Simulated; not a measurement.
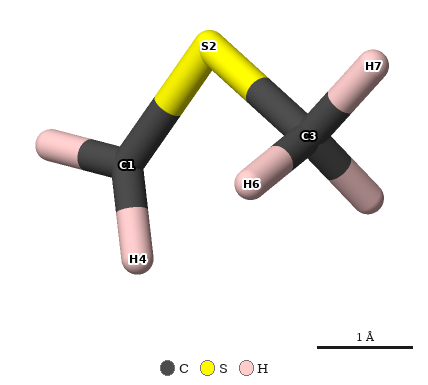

Starting structure of C2H5S (multiplicity 2) (coarse preliminary run). The picture is a stick view, seen from a free direction.

The start comes from a force field.

Theory: UKS PBE-D4/def2-SVP.

Input
```yaml
crystal:
  periodic: [false, false, false]
  atoms:
    - {symbol: C, position_ang: [-0.734500, 1.085700, -0.655100]}
    - {symbol: S, position_ang: [0.852000, 0.625500, -0.501100]}
    - {symbol: C, position_ang: [0.611700, -0.866100, 0.479100]}
    - {symbol: H, position_ang: [-1.522300, 0.579800, -0.226000]}
    - {symbol: H, position_ang: [-1.006300, 2.022300, -1.246900]}
    - {symbol: H, position_ang: [0.174000, -0.612400, 1.449500]}
    - {symbol: H, position_ang: [1.650200, -1.311500, 0.691400]}
    - {symbol: H, position_ang: [0.067200, -1.580400, -0.046600]}
basis:
  gaussian: {orbitals: def2-SVP}
magnetization: {spin_polarized: true, initial_magnetization: 1}
hamiltonian: {xc: pbe, dispersion: d4}
relax: {f_tol: 0.03, max_steps: 200}
```

Predict the outcome.

The atom that moves furthest after the best rigid fit is H4 (0.21 Å). Largest moves by element: H 0.21 Å, C 0.09 Å, S 0.04 Å. Some distances before and after: C1–H4 1.030 → 1.101 Å, C3–H8 1.041 → 1.108 Å, C1–S2 1.659 → 1.721 Å, C3–H7 1.150 → 1.107 Å. Among the angles between lasting bonds that change: H4–C1–H5 115.9° → 120.7°, S2–C1–H5 120.2° → 116.2°, H6–C3–H8 113.4° → 109.8°. After 5 accepted moves (6 points after the start) the energy has fallen by 0.324 eV. The largest force component goes from 3.2 to 0.022 eV/Å. The line search rejected the trial step at point 2 of the run, counted from 0. The run took of the order of 19 core-seconds on a shared host.

The structure at the end:

```xyz
8

C    -0.7906    1.1003   -0.7209
S     0.8490    0.6423   -0.4702
C     0.6607   -0.8906    0.4892
H    -1.5887    0.7107   -0.0709
H    -0.9566    1.9921   -1.3411
H     0.1303   -0.6954    1.4431
H     1.6785   -1.2635    0.7120
H     0.1095   -1.6530   -0.0967
```

The end point in the same view:

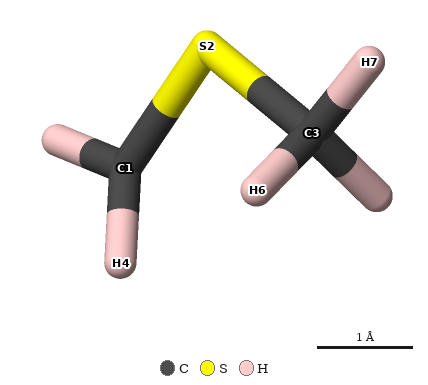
